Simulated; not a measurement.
# Run report: TaH3Cl4O2, molecular dynamics (part 1 of 3)

System: TaH3Cl4O2.
Method: RHF/def2-SVP.

It belongs to a series of runs on one base structure; here: dynamics from the highest image of the converged band. Figures and captions count atoms from 1; the log counts them from 0 in places.

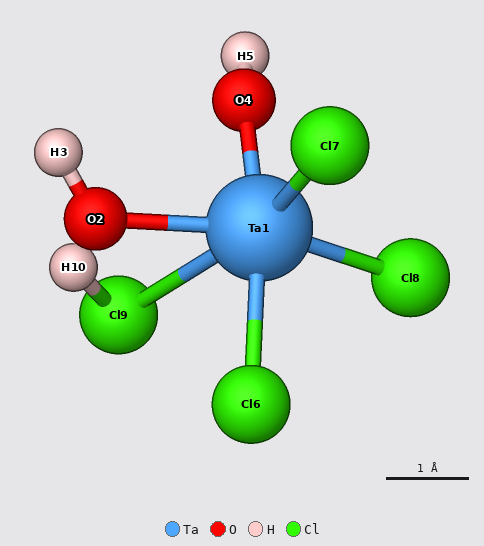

Fig. 1: The starting structure (ball-and-stick view, seen at a tilt; atoms are numbered from 1 in the order of the input). Sticks mark near contacts.

**Input file**
```yaml
crystal:
  periodic: [false, false, false]
  atoms:
    - { symbol: Ta, position_ang: [-0.027361, -0.086863, -0.059225] }
    - { symbol: O, position_ang: [2.01089, -0.156595, -0.245977] }
    - { symbol: H, position_ang: [2.609857, 0.054036, 0.460041] }
    - { symbol: O, position_ang: [0.1868, -0.790501, 1.651508] }
    - { symbol: H, position_ang: [0.099312, -1.423799, 2.346062] }
    - { symbol: Cl, position_ang: [-0.066776, 0.37694, -2.370495] }
    - { symbol: Cl, position_ang: [-0.336199, 2.084725, 0.616473] }
    - { symbol: Cl, position_ang: [-2.173863, -0.992092, -0.189303] }
    - { symbol: Cl, position_ang: [1.08256, -2.567567, -0.862486] }
    - { symbol: H, position_ang: [1.953978, -1.416984, -0.612994] }
basis:
  gaussian: { orbitals: def2-SVP }
hamiltonian:
  xc: hf
md:
  timestep: 0.5
  n_steps: 200
  ensemble: nve
  temperature: 300.0
  initial_velocities: maxwell_boltzmann
  seed: 10423
```

Machine: 4 threads of Arm Neoverse V2, 24 GiB of memory available, shared host.

Command:
```bash
dft run input.yaml --threads 4 --pin off --max-ram 5120MiB --backend cpu --events-out ev --progress --plain --runs-dir out
```

**Log**
```
Engine: dft, aarch64-unknown-linux-gnu
Functional definition: HF
  exchange = exact_x
  correlation = 0
1477 factors; integrals over basis functions are off by at most 3.2e-4 eV
mean field evaluation 1: about -55651.2556 eV, gradient 5.7e1 eV
mean field evaluation 2: about -55651.4615 eV, gradient 5.7e1 eV
mean field evaluation 4: about -55658.5162 eV, gradient 5.3e0 eV
mean field evaluation 8: about -55658.6128 eV, gradient 6.3e-1 eV
mean field -55658.61449102 eV, -2045.4163557812 hartree, gradient 6.2e-5 eV, S^2 0.000000; 0 other end points of the search recorded, 0 dependent functions left out
the calculation of the forces begins
reference -55658.61449102 eV, -2045.4163557812 hartree; 50, 50 occupied and 97, 97 virtual orbitals, 1477 factors
md step     0: t =     0.00 fs  T =   300.0 K  F+E_penalty+E_count = -55658.61449102 eV  E_kin = 0.310224 eV  conserved = -55658.30426703 eV  (40 SCF iters)
these checks for a lower state are left out or cut short: starts, cluster_reference, orbital_swaps, neighbouring_geometries, increment
1477 factors; integrals over basis functions are off by at most 3.2e-4 eV
mean field evaluation 16: about -55658.6093 eV, gradient 1.2e0 eV
mean field -55658.61321579 eV, -2045.4163089171 hartree, gradient 1.6e-5 eV, S^2 0.000000; 0 other end points of the search recorded, 0 dependent functions left out
the calculation of the forces begins
reference -55658.61321579 eV, -2045.4163089171 hartree; 50, 50 occupied and 97, 97 virtual orbitals, 1477 factors
md step     1: t =     0.50 fs  T =   298.8 K  F+E_penalty+E_count = -55658.61321579 eV  E_kin = 0.308993 eV  conserved = -55658.30422276 eV  (41 SCF iters)
[... from here on the SCF iterations and repeated set-up lines of each step are left out, up to the last step ...]
md step     2: t =     1.00 fs  T =   295.7 K  F+E_penalty+E_count = -55658.60992956 eV  E_kin = 0.305817 eV  conserved = -55658.30411244 eV  (41 SCF iters)
md step     3: t =     1.50 fs  T =   292.4 K  F+E_penalty+E_count = -55658.60631973 eV  E_kin = 0.302318 eV  conserved = -55658.30400158 eV  (41 SCF iters)
md step     4: t =     2.00 fs  T =   290.2 K  F+E_penalty+E_count = -55658.60407122 eV  E_kin = 0.300110 eV  conserved = -55658.30396135 eV  (42 SCF iters)
md step     5: t =     2.50 fs  T =   289.9 K  F+E_penalty+E_count = -55658.60379658 eV  E_kin = 0.299782 eV  conserved = -55658.30401493 eV  (42 SCF iters)
md step     6: t =     3.00 fs  T =   290.7 K  F+E_penalty+E_count = -55658.60468983 eV  E_kin = 0.300571 eV  conserved = -55658.30411870 eV  (42 SCF iters)
md step     7: t =     3.50 fs  T =   291.1 K  F+E_penalty+E_count = -55658.60517809 eV  E_kin = 0.300982 eV  conserved = -55658.30419594 eV  (41 SCF iters)
md step     8: t =     4.00 fs  T =   290.0 K  F+E_penalty+E_count = -55658.60407531 eV  E_kin = 0.299882 eV  conserved = -55658.30419290 eV  (42 SCF iters)
md step     9: t =     4.50 fs  T =   287.5 K  F+E_penalty+E_count = -55658.60142218 eV  E_kin = 0.297315 eV  conserved = -55658.30410672 eV  (42 SCF iters)
md step    10: t =     5.00 fs  T =   284.9 K  F+E_penalty+E_count = -55658.59855158 eV  E_kin = 0.294574 eV  conserved = -55658.30397736 eV  (42 SCF iters)
md step    11: t =     5.50 fs  T =   283.9 K  F+E_penalty+E_count = -55658.59748072 eV  E_kin = 0.293621 eV  conserved = -55658.30386004 eV  (42 SCF iters)
md step    12: t =     6.00 fs  T =   286.5 K  F+E_penalty+E_count = -55658.60006058 eV  E_kin = 0.296265 eV  conserved = -55658.30379583 eV  (42 SCF iters)
md step    13: t =     6.50 fs  T =   293.5 K  F+E_penalty+E_count = -55658.60732595 eV  E_kin = 0.303528 eV  conserved = -55658.30379808 eV  (42 SCF iters)
md step    14: t =     7.00 fs  T =   305.0 K  F+E_penalty+E_count = -55658.61929551 eV  E_kin = 0.315446 eV  conserved = -55658.30384984 eV  (41 SCF iters)
md step    15: t =     7.50 fs  T =   320.4 K  F+E_penalty+E_count = -55658.63525675 eV  E_kin = 0.331340 eV  conserved = -55658.30391643 eV  (41 SCF iters)
md step    16: t =     8.00 fs  T =   338.8 K  F+E_penalty+E_count = -55658.65433834 eV  E_kin = 0.350366 eV  conserved = -55658.30397239 eV  (41 SCF iters)
md step    17: t =     8.50 fs  T =   359.7 K  F+E_penalty+E_count = -55658.67595262 eV  E_kin = 0.371917 eV  conserved = -55658.30403586 eV  (41 SCF iters)
md step    18: t =     9.00 fs  T =   382.4 K  F+E_penalty+E_count = -55658.69957623 eV  E_kin = 0.395382 eV  conserved = -55658.30419390 eV  (41 SCF iters)
md step    19: t =     9.50 fs  T =   405.1 K  F+E_penalty+E_count = -55658.72353424 eV  E_kin = 0.418956 eV  conserved = -55658.30457843 eV  (41 SCF iters)
md step    20: t =    10.00 fs  T =   423.5 K  F+E_penalty+E_count = -55658.74321675 eV  E_kin = 0.437961 eV  conserved = -55658.30525564 eV  (41 SCF iters)
md step    21: t =    10.50 fs  T =   429.7 K  F+E_penalty+E_count = -55658.75039918 eV  E_kin = 0.444355 eV  conserved = -55658.30604409 eV  (41 SCF iters)
md step    22: t =    11.00 fs  T =   415.7 K  F+E_penalty+E_count = -55658.73624892 eV  E_kin = 0.429855 eV  conserved = -55658.30639370 eV  (41 SCF iters)
md step    23: t =    11.50 fs  T =   380.8 K  F+E_penalty+E_count = -55658.69935916 eV  E_kin = 0.393728 eV  conserved = -55658.30563139 eV  (41 SCF iters)
md step    24: t =    12.00 fs  T =   339.3 K  F+E_penalty+E_count = -55658.65460140 eV  E_kin = 0.350825 eV  conserved = -55658.30377624 eV  (41 SCF iters)
md step    25: t =    12.50 fs  T =   318.2 K  F+E_penalty+E_count = -55658.63125100 eV  E_kin = 0.329078 eV  conserved = -55658.30217337 eV  (41 SCF iters)
md step    26: t =    13.00 fs  T =   339.1 K  F+E_penalty+E_count = -55658.65307118 eV  E_kin = 0.350641 eV  conserved = -55658.30243020 eV  (41 SCF iters)
md step    27: t =    13.50 fs  T =   398.1 K  F+E_penalty+E_count = -55658.71610880 eV  E_kin = 0.411690 eV  conserved = -55658.30441835 eV  (41 SCF iters)
md step    28: t =    14.00 fs  T =   468.2 K  F+E_penalty+E_count = -55658.79060124 eV  E_kin = 0.484156 eV  conserved = -55658.30644482 eV  (41 SCF iters)
md step    29: t =    14.50 fs  T =   519.8 K  F+E_penalty+E_count = -55658.84474590 eV  E_kin = 0.537468 eV  conserved = -55658.30727808 eV  (41 SCF iters)
md step    30: t =    15.00 fs  T =   538.1 K  F+E_penalty+E_count = -55658.86334928 eV  E_kin = 0.556398 eV  conserved = -55658.30695158 eV  (41 SCF iters)
md step    31: t =    15.50 fs  T =   524.9 K  F+E_penalty+E_count = -55658.84888871 eV  E_kin = 0.542823 eV  conserved = -55658.30606594 eV  (41 SCF iters)
md step    32: t =    16.00 fs  T =   491.6 K  F+E_penalty+E_count = -55658.81341820 eV  E_kin = 0.508323 eV  conserved = -55658.30509540 eV  (40 SCF iters)
md step    33: t =    16.50 fs  T =   451.7 K  F+E_penalty+E_count = -55658.77134443 eV  E_kin = 0.467100 eV  conserved = -55658.30424463 eV  (40 SCF iters)
md step    34: t =    17.00 fs  T =   418.0 K  F+E_penalty+E_count = -55658.73585983 eV  E_kin = 0.432289 eV  conserved = -55658.30357125 eV  (41 SCF iters)
md step    35: t =    17.50 fs  T =   400.9 K  F+E_penalty+E_count = -55658.71762510 eV  E_kin = 0.414516 eV  conserved = -55658.30310926 eV  (41 SCF iters)
md step    36: t =    18.00 fs  T =   407.2 K  F+E_penalty+E_count = -55658.72397593 eV  E_kin = 0.421060 eV  conserved = -55658.30291574 eV  (42 SCF iters)
md step    37: t =    18.50 fs  T =   439.9 K  F+E_penalty+E_count = -55658.75793126 eV  E_kin = 0.454860 eV  conserved = -55658.30307103 eV  (41 SCF iters)
md step    38: t =    19.00 fs  T =   496.4 K  F+E_penalty+E_count = -55658.81697289 eV  E_kin = 0.513297 eV  conserved = -55658.30367562 eV  (41 SCF iters)
md step    39: t =    19.50 fs  T =   567.5 K  F+E_penalty+E_count = -55658.89167962 eV  E_kin = 0.586841 eV  conserved = -55658.30483849 eV  (41 SCF iters)
md step    40: t =    20.00 fs  T =   636.3 K  F+E_penalty+E_count = -55658.96453063 eV  E_kin = 0.657958 eV  conserved = -55658.30657304 eV  (41 SCF iters)
md step    41: t =    20.50 fs  T =   679.0 K  F+E_penalty+E_count = -55659.01063908 eV  E_kin = 0.702149 eV  conserved = -55658.30848966 eV  (41 SCF iters)
md step    42: t =    21.00 fs  T =   672.6 K  F+E_penalty+E_count = -55659.00494172 eV  E_kin = 0.695550 eV  conserved = -55658.30939220 eV  (41 SCF iters)
md step    43: t =    21.50 fs  T =   612.2 K  F+E_penalty+E_count = -55658.94062792 eV  E_kin = 0.633016 eV  conserved = -55658.30761211 eV  (41 SCF iters)
md step    44: t =    22.00 fs  T =   530.1 K  F+E_penalty+E_count = -55658.85135482 eV  E_kin = 0.548119 eV  conserved = -55658.30323575 eV  (42 SCF iters)
md step    45: t =    22.50 fs  T =   488.2 K  F+E_penalty+E_count = -55658.80499224 eV  E_kin = 0.504853 eV  conserved = -55658.30013942 eV  (41 SCF iters)
md step    46: t =    23.00 fs  T =   526.7 K  F+E_penalty+E_count = -55658.84670834 eV  E_kin = 0.544663 eV  conserved = -55658.30204556 eV  (41 SCF iters)
md step    47: t =    23.50 fs  T =   620.7 K  F+E_penalty+E_count = -55658.94864131 eV  E_kin = 0.641884 eV  conserved = -55658.30675761 eV  (41 SCF iters)
md step    48: t =    24.00 fs  T =   706.0 K  F+E_penalty+E_count = -55659.03967661 eV  E_kin = 0.730097 eV  conserved = -55658.30957927 eV  (41 SCF iters)
md step    49: t =    24.50 fs  T =   737.8 K  F+E_penalty+E_count = -55659.07214353 eV  E_kin = 0.762949 eV  conserved = -55658.30919490 eV  (41 SCF iters)
md step    50: t =    25.00 fs  T =   714.0 K  F+E_penalty+E_count = -55659.04544321 eV  E_kin = 0.738326 eV  conserved = -55658.30711712 eV  (41 SCF iters)
md step    51: t =    25.50 fs  T =   659.8 K  F+E_penalty+E_count = -55658.98721681 eV  E_kin = 0.682254 eV  conserved = -55658.30496280 eV  (41 SCF iters)
md step    52: t =    26.00 fs  T =   605.0 K  F+E_penalty+E_count = -55658.92913945 eV  E_kin = 0.625662 eV  conserved = -55658.30347754 eV  (42 SCF iters)
md step    53: t =    26.50 fs  T =   572.0 K  F+E_penalty+E_count = -55658.89421929 eV  E_kin = 0.591466 eV  conserved = -55658.30275352 eV  (41 SCF iters)
md step    54: t =    27.00 fs  T =   572.0 K  F+E_penalty+E_count = -55658.89414089 eV  E_kin = 0.591503 eV  conserved = -55658.30263812 eV  (40 SCF iters)
md step    55: t =    27.50 fs  T =   607.2 K  F+E_penalty+E_count = -55658.93089478 eV  E_kin = 0.627871 eV  conserved = -55658.30302398 eV  (41 SCF iters)
md step    56: t =    28.00 fs  T =   671.4 K  F+E_penalty+E_count = -55658.99825378 eV  E_kin = 0.694288 eV  conserved = -55658.30396611 eV  (41 SCF iters)
md step    57: t =    28.50 fs  T =   750.1 K  F+E_penalty+E_count = -55659.08126767 eV  E_kin = 0.775668 eV  conserved = -55658.30560012 eV  (41 SCF iters)
md step    58: t =    29.00 fs  T =   819.4 K  F+E_penalty+E_count = -55659.15509498 eV  E_kin = 0.847274 eV  conserved = -55658.30782096 eV  (41 SCF iters)
md step    59: t =    29.50 fs  T =   849.4 K  F+E_penalty+E_count = -55659.18812236 eV  E_kin = 0.878380 eV  conserved = -55658.30974236 eV  (41 SCF iters)
md step    60: t =    30.00 fs  T =   819.4 K  F+E_penalty+E_count = -55659.15683508 eV  E_kin = 0.847365 eV  conserved = -55658.30947029 eV  (41 SCF iters)
md step    61: t =    30.50 fs  T =   742.3 K  F+E_penalty+E_count = -55659.07323355 eV  E_kin = 0.767554 eV  conserved = -55658.30567969 eV  (41 SCF iters)
md step    62: t =    31.00 fs  T =   675.2 K  F+E_penalty+E_count = -55658.99916871 eV  E_kin = 0.698193 eV  conserved = -55658.30097617 eV  (41 SCF iters)
md step    63: t =    31.50 fs  T =   680.4 K  F+E_penalty+E_count = -55659.00437186 eV  E_kin = 0.703605 eV  conserved = -55658.30076692 eV  (41 SCF iters)
md step    64: t =    32.00 fs  T =   760.5 K  F+E_penalty+E_count = -55659.09176889 eV  E_kin = 0.786397 eV  conserved = -55658.30537158 eV  (41 SCF iters)
md step    65: t =    32.50 fs  T =   854.8 K  F+E_penalty+E_count = -55659.19336954 eV  E_kin = 0.883941 eV  conserved = -55658.30942880 eV  (41 SCF iters)
md step    66: t =    33.00 fs  T =   903.3 K  F+E_penalty+E_count = -55659.24400106 eV  E_kin = 0.934116 eV  conserved = -55658.30988543 eV  (41 SCF iters)
md step    67: t =    33.50 fs  T =   890.9 K  F+E_penalty+E_count = -55659.22914810 eV  E_kin = 0.921214 eV  conserved = -55658.30793405 eV  (41 SCF iters)
md step    68: t =    34.00 fs  T =   838.6 K  F+E_penalty+E_count = -55659.17283514 eV  E_kin = 0.867215 eV  conserved = -55658.30561992 eV  (41 SCF iters)
md step    69: t =    34.50 fs  T =   777.8 K  F+E_penalty+E_count = -55659.10826399 eV  E_kin = 0.804323 eV  conserved = -55658.30394116 eV  (41 SCF iters)
md step    70: t =    35.00 fs  T =   733.2 K  F+E_penalty+E_count = -55659.06118828 eV  E_kin = 0.758182 eV  conserved = -55658.30300649 eV  (42 SCF iters)
md step    71: t =    35.50 fs  T =   719.4 K  F+E_penalty+E_count = -55659.04655720 eV  E_kin = 0.743896 eV  conserved = -55658.30266144 eV  (41 SCF iters)
md step    72: t =    36.00 fs  T =   741.8 K  F+E_penalty+E_count = -55659.06993366 eV  E_kin = 0.767077 eV  conserved = -55658.30285694 eV  (41 SCF iters)
md step    73: t =    36.50 fs  T =   797.1 K  F+E_penalty+E_count = -55659.12800655 eV  E_kin = 0.824291 eV  conserved = -55658.30371592 eV  (41 SCF iters)
md step    74: t =    37.00 fs  T =   871.9 K  F+E_penalty+E_count = -55659.20700512 eV  E_kin = 0.901611 eV  conserved = -55658.30539388 eV  (41 SCF iters)
md step    75: t =    37.50 fs  T =   941.4 K  F+E_penalty+E_count = -55659.28118925 eV  E_kin = 0.973444 eV  conserved = -55658.30774562 eV  (41 SCF iters)
md step    76: t =    38.00 fs  T =   973.6 K  F+E_penalty+E_count = -55659.31658455 eV  E_kin = 1.006779 eV  conserved = -55658.30980510 eV  (41 SCF iters)
md step    77: t =    38.50 fs  T =   945.3 K  F+E_penalty+E_count = -55659.28710968 eV  E_kin = 0.977508 eV  conserved = -55658.30960122 eV  (41 SCF iters)
md step    78: t =    39.00 fs  T =   867.8 K  F+E_penalty+E_count = -55659.20316910 eV  E_kin = 0.897357 eV  conserved = -55658.30581238 eV  (41 SCF iters)
md step    79: t =    39.50 fs  T =   797.6 K  F+E_penalty+E_count = -55659.12596862 eV  E_kin = 0.824818 eV  conserved = -55658.30115073 eV  (41 SCF iters)
md step    80: t =    40.00 fs  T =   796.1 K  F+E_penalty+E_count = -55659.12427306 eV  E_kin = 0.823244 eV  conserved = -55658.30102912 eV  (43 SCF iters)
md step    81: t =    40.50 fs  T =   864.9 K  F+E_penalty+E_count = -55659.19995011 eV  E_kin = 0.894384 eV  conserved = -55658.30556624 eV  (41 SCF iters)
md step    82: t =    41.00 fs  T =   944.9 K  F+E_penalty+E_count = -55659.28646180 eV  E_kin = 0.977093 eV  conserved = -55658.30936892 eV  (41 SCF iters)
md step    83: t =    41.50 fs  T =   979.8 K  F+E_penalty+E_count = -55659.32282364 eV  E_kin = 1.013201 eV  conserved = -55658.30962305 eV  (41 SCF iters)
md step    84: t =    42.00 fs  T =   957.7 K  F+E_penalty+E_count = -55659.29801806 eV  E_kin = 0.990334 eV  conserved = -55658.30768387 eV  (41 SCF iters)
md step    85: t =    42.50 fs  T =   900.2 K  F+E_penalty+E_count = -55659.23642441 eV  E_kin = 0.930879 eV  conserved = -55658.30554587 eV  (41 SCF iters)
md step    86: t =    43.00 fs  T =   836.8 K  F+E_penalty+E_count = -55659.16929285 eV  E_kin = 0.865310 eV  conserved = -55658.30398298 eV  (41 SCF iters)
md step    87: t =    43.50 fs  T =   790.7 K  F+E_penalty+E_count = -55659.12073649 eV  E_kin = 0.817682 eV  conserved = -55658.30305488 eV  (41 SCF iters)
md step    88: t =    44.00 fs  T =   776.3 K  F+E_penalty+E_count = -55659.10546659 eV  E_kin = 0.802794 eV  conserved = -55658.30267240 eV  (41 SCF iters)
md step    89: t =    44.50 fs  T =   799.3 K  F+E_penalty+E_count = -55659.12939818 eV  E_kin = 0.826490 eV  conserved = -55658.30290777 eV  (41 SCF iters)
md step    90: t =    45.00 fs  T =   855.3 K  F+E_penalty+E_count = -55659.18845037 eV  E_kin = 0.884491 eV  conserved = -55658.30395960 eV  (41 SCF iters)
```

The run behind this (10 atoms in its input) took 7.2 min of wall time on 4 threads of Arm Neoverse V2. The machine was shared with other jobs. The program was a development build.
